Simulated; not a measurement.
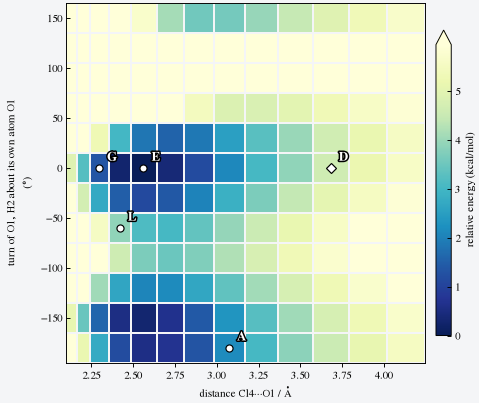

The pair HO···CH₃Cl, charge −1. The turn is about an axis along (−0.66, 0.75, −0.01) in the frame of the relaxed pair, normal to the line between the partners. The first coordinate is: distance Cl4···O1; the second: turn of O1, H2 about its own atom O1. Grid: 13 × 12 points. Points are written as (first, second). Energies: kcal/mol, counted from the lowest grid point. Energies and slopes of some neighbouring points disagree (a jump in structure or state, or too coarse a mesh). Method: RKS B3LYP-D4/def2-TZVPD.

The picture shows one coloured cell a grid point, one colour for all values above the top of the scale, lettered points.

### Rank the lettered points by energy, lowest first.

E (0.0 kcal/mol), G (1.3 kcal/mol), A (2.1 kcal/mol), L (3.9 kcal/mol), D (4.6 kcal/mol).

Timing: the run behind this (7 atoms in its input) needed 7.9 min of wall time on one thread of Intel Xeon 6975P-C (Granite Rapids). The host was shared, and the program was a development build.
